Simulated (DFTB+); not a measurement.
# MoNF3: geometry relaxation

MoNF3, SMILES [N]#[Mo]([F])([F])[F], computed with GFN2-xTB, R-SCC, dispersion built in (DFTB+ 25.1).

The geometry comes from this level: GFN2-xTB.

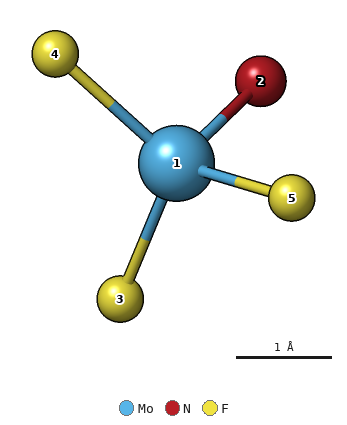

The input geometry (ball-and-stick view, seen at a tilt; atoms are numbered from 1 in the order of the input). Sticks mark near contacts. Bond lengths as drawn: F–Mo 1.79 Å and Mo–N 1.70 Å.

## The input (dftb_in.hsd)
```
# GFN2-XTB geometry optimisation
Geometry = GenFormat {
  <<< "geo.gen"
}
Driver = gDIIS {
  MovedAtoms = 1:-1
  MaxForceComponent = 0.001
  MaxSteps = 100
  AppendGeometries = Yes
}
Hamiltonian = xTB {
  Method = "GFN2-xTB"
  Filling = Fermi {
    Temperature [Kelvin] = 300
  }
}
Analysis {
  PrintForces = Yes
}
Options {
  WriteResultsTag = Yes
}
ParserOptions {
  ParserVersion = 14
}
```

## File geo.gen
```
5 C
Mo N F
   1  1     -0.000990      0.000880     -0.088700
   2  2      0.008820     -0.015650      1.611470
   3  3      1.736650      0.009420     -0.516060
   4  3     -0.875650      1.509940     -0.488920
   5  3     -0.868830     -1.504590     -0.517790
```

Machine: 1 thread of Intel Xeon (Granite Rapids), 128 GiB of memory available, shared host.

Launched with:
```bash
dftb+ > dftb.out
```

## Output
```
|  DFTB+ development version (commit: a23bfb2)

Reading input file 'dftb_in.hsd'
Parser version: 14

--------------------------------------------------------------------------------
WARNING!
-> This driver is deprecated and will be removed in future versions.
Please use the GeometryOptimisation driver instead.
Path: dftbplusinput/Driver/gDIIS
Line: 5-10 (File: dftb_in.hsd)

Processed input in HSD format written to 'dftb_pin.hsd'

Starting initialization...
--------------------------------------------------------------------------------
OpenMP threads:              1
Chosen random seed:          1005056608
Current stacksize:           unlimited
Mode:                        Modified gDIIS relaxation
WARNING!
-> This geometry optimisation method requires force related energies for accurate minimisation.
Self consistent charges:     Yes
SCC-tolerance:                 0.100000E-04
Max. scc iterations:                    100
Shell resolved Hubbard:      Yes
Spin polarisation:           No
Nr. of up electrons:            16.000000
Nr. of down electrons:          16.000000
Periodic boundaries:         No
Electronic solver:           Relatively robust
Mixer:                       Broyden mixer
Mixing parameter:                  0.200000
Nr. of chrg. vec. in memory:            100
Max. SCC-cycles:                        100
Nr. of moved atoms:                       5
Max. nr. of geometry steps:             100
Force tolerance:               0.100000E-02
tblite library version:      0.3.0
-> parametrization:          GFN2-xTB
-> repulsion:                Yes
-> dispersion:               Yes
-> halogen bonding:          No
-> electrostatics:           Yes
   -> isotropic:             Yes
   -> anisotropic:           Yes
   -> third-order:           Yes
Electronic temperature:              0.950045E-03 H      0.258520E-01 eV
Initial charges:             Set automatically (system chrg:   0.000E+00)
Included shells:            Mo:  d, s, p
                             N:  s, p
                             F:  s, p
Extra options:
                             Mulliken analysis
Force type                   original

--------------------------------------------------------------------------------

***  Geometry step: 0

 iSCC Total electronic   Diff electronic      SCC error
    1   -0.17827179E+02    0.00000000E+00    0.32715510E+01
    2   -0.19294165E+02   -0.17827179E+02    0.49608492E+01
    3   -0.19303972E+02   -0.14669861E+01    0.41087920E+01
    4   -0.19291167E+02   -0.98066345E-02    0.10055107E+01
    5   -0.19090882E+02    0.12804576E-01    0.11019675E+01
    6   -0.19281481E+02    0.20028464E+00    0.39967850E+00
    7   -0.19283705E+02   -0.19059857E+00    0.18332473E+00
    8   -0.19286878E+02   -0.22243980E-02    0.66007013E-01
    9   -0.19288613E+02   -0.31729451E-02    0.10425298E-01
   10   -0.19288730E+02   -0.17351498E-02    0.10702533E-01
   11   -0.19288632E+02   -0.11641673E-03    0.16953628E-02
   12   -0.19288625E+02    0.97661472E-04    0.11282776E-02
   13   -0.19288626E+02    0.69979192E-05    0.14078407E-02
   14   -0.19288620E+02   -0.77007591E-06    0.36961962E-03
   15   -0.19288615E+02    0.63391495E-05    0.11637169E-03
   16   -0.19288615E+02    0.48516978E-05    0.84989174E-04
   17   -0.19288616E+02   -0.49626420E-06    0.34344612E-05

Total Energy:                      -19.2359880164 H         -523.4379 eV
Extrapolated to 0K:                -19.2359880164 H         -523.4379 eV
Total Mermin free energy:          -19.2359880164 H         -523.4379 eV
Force related energy:              -19.2359880164 H         -523.4379 eV

Maximal force component:             0.335496E-03
Averaged force norm:                 0.260458E-03

Geometry converged

--------------------------------------------------------------------------------
--------------------------------------------------------------------------------
--------------------------------------------------------------------------------
Missing                                +       0.01 (100.0%)       0.01 (100.0%)
Total                                  =       0.01 (100.0%)       0.01 (100.0%)
--------------------------------------------------------------------------------
```

## File detailed.out
```
Fermi distribution function

Geometry optimization step: 0

********************************************************************************
 iSCC Total electronic   Diff electronic      SCC error
   17   -0.19288616E+02   -0.49626420E-06    0.34344612E-05
********************************************************************************

Coordinates of moved atoms (au):
    1     -0.00187083      0.00166296     -0.16761870
    2      0.01666738     -0.02957421      3.04523674
    3      3.28179264      0.01780122     -0.97521199
    4     -1.65473856      2.85337286     -0.92392483
    5     -1.64185063     -2.84326283     -0.97848122

 Total charge:    -0.00000000

 Atomic gross charges (e)
 Atom           Charge
    1       1.05706741
    2      -0.40456130
    3      -0.21734820
    4      -0.21753964
    5      -0.21761827

Nr. of electrons (up):     32.00000000
Atom populations (up)
 Atom       Population
    1       4.94293259
    2       5.40456130
    3       7.21734820
    4       7.21753964
    5       7.21761827

l-shell populations (up)
 Atom Sh.   l       Population
    1   1   2       3.09607127
    1   2   0       0.69380683
    1   3   1       1.15305449
    2   1   0       1.61027309
    2   2   1       3.79428821
    3   1   0       1.66490102
    3   2   1       5.55244718
    4   1   0       1.66498223
    4   2   1       5.55255741
    5   1   0       1.66500773
    5   2   1       5.55261055

Orbital populations (up)
 Atom Sh.   l   m       Population  Label
    1   1   2  -2       0.59868835  d_xy
    1   1   2  -1       0.87317138  d_yz
    1   1   2   0       0.87330915  d_z2
    1   1   2   1       0.37560630  d_xz
    1   1   2   2       0.37529609  d_x2-y2
    1   2   0   0       0.69380683  s
    1   3   1  -1       0.44125710  p_y
    1   3   1   0       0.27042135  p_z
    1   3   1   1       0.44137604  p_x
    2   1   0   0       1.61027309  s
    2   2   1  -1       1.14721683  p_y
    2   2   1   0       1.50025788  p_z
    2   2   1   1       1.14681350  p_x
    3   1   0   0       1.66490102  s
    3   2   1  -1       1.78205471  p_y
    3   2   1   0       1.88251460  p_z
    3   2   1   1       1.88787786  p_x
    4   1   0   0       1.66498223  s
    4   2   1  -1       1.86078730  p_y
    4   2   1   0       1.88321863  p_z
    4   2   1   1       1.80855148  p_x
    5   1   0   0       1.66500773  s
    5   2   1  -1       1.86197504  p_y
    5   2   1   0       1.88251634  p_z
    5   2   1   1       1.80811916  p_x

Fermi level:                        -0.3799302807 H          -10.3384 eV
Band energy:                       -19.6514110272 H         -534.7421 eV
TS:                                  0.0000000000 H            0.0000 eV
Band free energy (E-TS):           -19.6514110272 H         -534.7421 eV
Extrapolated E(0K):                -19.6514110272 H         -534.7421 eV
Input / Output electrons (q):     32.0000000000     32.0000000000

Energy H0:                         -19.4149443351 H         -528.3075 eV
Energy SCC:                          0.1263282179 H            3.4376 eV
Total Electronic energy:           -19.2886161172 H         -524.8699 eV
Repulsive energy:                    0.0554730847 H            1.5095 eV
Total energy:                      -19.2359880164 H         -523.4379 eV
Extrapolated to 0:                 -19.2359880164 H         -523.4379 eV
Total Mermin free energy:          -19.2359880164 H         -523.4379 eV
Force related energy:              -19.2359880164 H         -523.4379 eV

Non-constrained calculation

SCC converged

Full geometry written in geo_end.{xyz|gen}

Total Forces
    1     -0.000016030832     -0.000072824893     -0.000011662030
    2     -0.000065556976      0.000007984196     -0.000210704358
    3     -0.000203028732     -0.000010057240      0.000020035462
    4      0.000115610805     -0.000260598111      0.000092605127
    5      0.000169005735      0.000335496048      0.000109725799

Maximal derivative component:        0.335496E-03 au
Max force for moved atoms::          0.335496E-03 au

Dipole moment:   -0.01466583    0.02443910   -2.49654690 au
Dipole moment:   -0.03727682    0.06211801   -6.34558979 Debye

Geometry converged
```

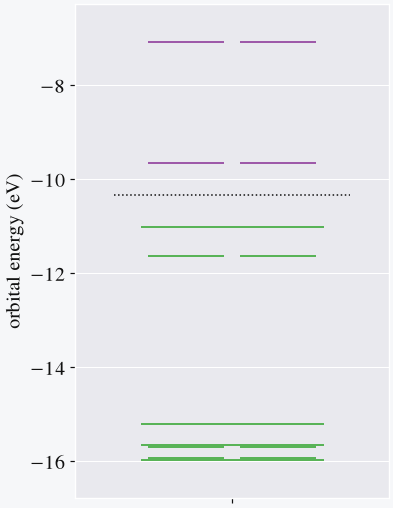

Orbital energies near the frontier; the dotted line parts filled from empty levels, and levels within 0.02 eV of each other stand side by side. Highest filled −11.02 eV, lowest empty −9.66 eV, 1.36 eV apart.

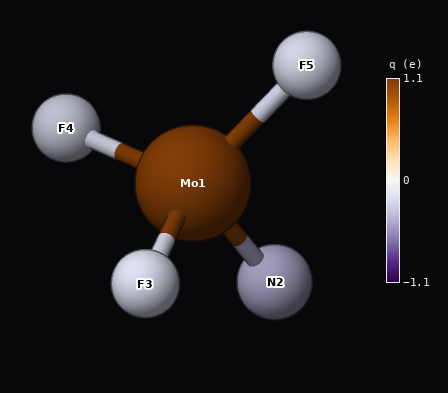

Mulliken charges, as the colour of each atom (ball-and-stick view, seen at a tilt; atoms are numbered from 1 in the order of the input). By element: Mo +1.06, N −0.40 and F −0.22 e.

## Key numbers

| quantity | value |
| --- | --- |
| outcome | converged |
| total energy | −19.235988 hartree |
| basis functions | 25 |
| largest force | 0.020 eV/Å |
| HOMO | −11.02 eV |
| LUMO | −9.66 eV |
| dipole moment | 6.35 D |
| peak memory | 0.073 GiB |

## Notes

Settings noted for this run: optimiser.

The DFTB+ run behind this (5 atoms in its input) took 0.04 s (wall time) on one thread of Intel Xeon 6975P-C (Granite Rapids). The machine was shared with other jobs, which can slow a run.
